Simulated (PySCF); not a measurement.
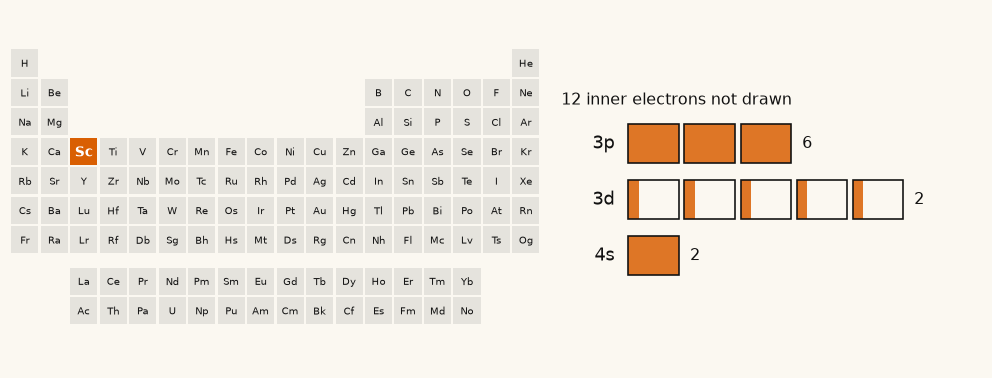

Left, the place of scandium in the periodic table; right, the outer shells of the nominal configuration: a box for each of the 2l + 1 orbitals, shaded by the share of the shell that is filled, with the electron count at the right.

**Atomic calculation for Sc⁻**

- system: Sc⁻, configuration 1s2 2s2 2p6 3s2 3p6 3d2 4s2, multiplicity 3.
- method: unrestricted PBE, aug-cc-pwCVTZ, non-relativistic, point nucleus (PySCF)

**The program's output (extracts)**
```
damping factor = 0
level_shift factor = 0
DIIS = <class 'pyscf.scf.diis.CDIIS'>
diis_start_cycle = 1
diis_space = 10
diis_damp = 0
SCF conv_tol = 1e-09
SCF conv_tol_grad = None
number electrons alpha = 12  beta = 10
XC functionals = PBE
    J. P. Perdew, K. Burke, and M. Ernzerhof.,  Phys. Rev. Lett. 77, 3865 (1996)
    J. P. Perdew, K. Burke, and M. Ernzerhof.,  Phys. Rev. Lett. 78, 1396 (1997)
    J. P. Perdew, K. Burke, and M. Ernzerhof.,  Phys. Rev. Lett. 77, 3865 (1996)
    J. P. Perdew, K. Burke, and M. Ernzerhof.,  Phys. Rev. Lett. 78, 1396 (1997)
cycle= 1 E= -760.405255486  delta_E= -0.0262  |g|= 0.0872  |ddm|= 4.73
cycle= 2 E= -760.360940709024  delta_E= 0.0443  |g|= 0.267  |ddm|= 0.941
cycle= 3 E= -760.406016715764  delta_E= -0.0451  |g|= 0.0665  |ddm|= 0.929
cycle= 4 E= -760.410318134304  delta_E= -0.0043  |g|= 0.00484  |ddm|= 0.236
cycle= 5 E= -760.410319322381  delta_E= -1.19e-06  |g|= 0.00883  |ddm|= 0.116
cycle= 6 E= -760.410396575183  delta_E= -7.73e-05  |g|= 0.00109  |ddm|= 0.0279
cycle= 7 E= -760.410397810383  delta_E= -1.24e-06  |g|= 0.000123  |ddm|= 0.0187
cycle= 8 E= -760.410397937443  delta_E= -1.27e-07  |g|= 7.4e-05  |ddm|= 0.0184
cycle= 9 E= -760.410397716436  delta_E= 2.21e-07  |g|= 0.000115  |ddm|= 0.0486
cycle= 10 E= -760.410397719504  delta_E= -3.07e-09  |g|= 1.07e-05  |ddm|= 0.0121
cycle= 11 E= -760.410397719519  delta_E= -1.48e-11  |g|= 6.38e-07  |ddm|= 0.00158
converged SCF energy = -760.410397719519  <S^2> = 2.0069596  2S+1 = 3.0046362
```

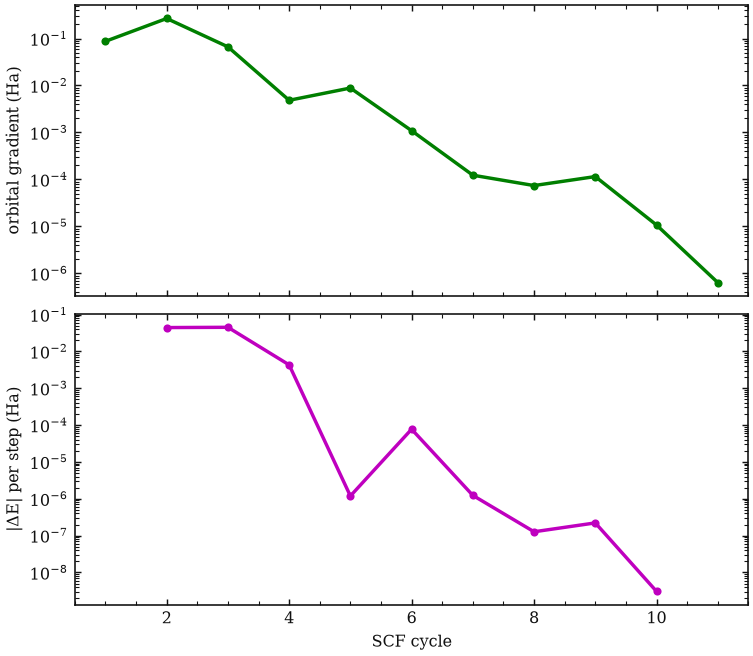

Convergence: orbital gradient and change of the energy from step to step (the smallest changes aren't drawn) against the SCF cycle. The residual comes down, with one marked jump up, by a factor of about 3, at step 2. It goes from 0.087 to 6.4×10⁻⁷ in 11 steps.

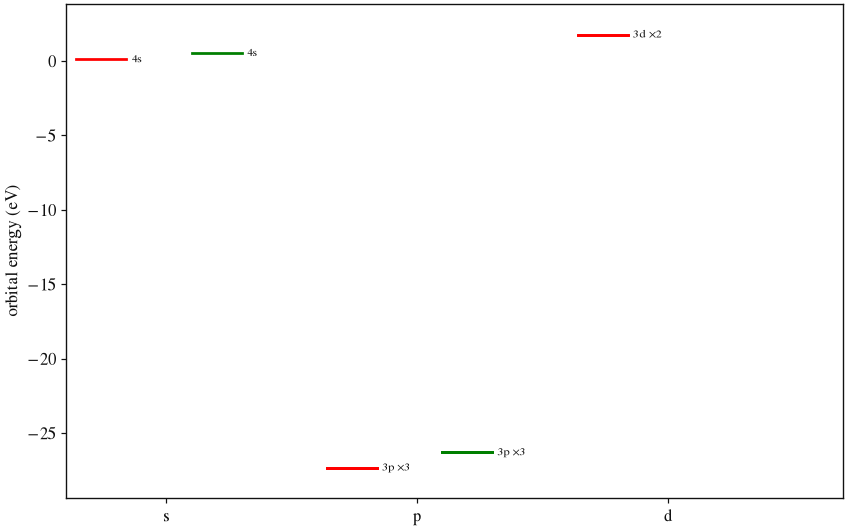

Orbital energies of the mean field, from the top down to −27.3 eV, by angular momentum, α spin at the left of each column and β at the right; ×n counts the orbitals under one label. Empty levels that the record names by l alone aren't drawn. The highest filled orbital is 3d α at 1.76 eV, the lowest empty one p α at 1.66 eV. A filled level above zero isn't a property of the atom (see the remarks).

**Input file**
```python
from pyscf import gto, scf, dft, mp, cc
import basis_set_exchange as bse
mol = gto.M(atom="Sc 0 0 0", charge=-1, spin=2, symmetry="D2h",
            basis=gto.basis.parse(bse.get_basis("aug-cc-pwCVTZ", elements=["Sc"], fmt="nwchem")))
mf = dft.UKS(mol, xc="PBE")
mf.irrep_nelec = {'Ag': (5, 4), 'B1g': (1, 0), 'B1u': (2, 2), 'B2u': (2, 2), 'B3u': (2, 2)}
mf.kernel()
```

The script is an equivalent of what the driver set up; the driver started from orbitals of its own, so the log can be shorter than this script's would be, and it computed the properties (radii, ⟨L²⟩, response) afterwards. It held the occupations shell by shell, which the script's counts by irreducible representation don't always enforce.

**Results in brief**

- outcome: converged; a filled orbital lies above zero
- total energy: −760.410398 hartree
- kinetic energy: 759.295399 hartree
- ⟨S²⟩: 2.007
- ⟨L²⟩: 12.02
- SCF iterations: 11
- hardware: 1 CPU thread, shared host
- CPU time: 8 s (integrals apart)

**Remarks**

The highest filled orbital (3d, 1.76 eV) lies above zero. That is common for anions, where the functional's self-interaction leaves the outer electrons unbound; only the finite basis holds them, so such levels depend on it. The driver held the occupations shell by shell, and empty p levels lie below the filled 3d.
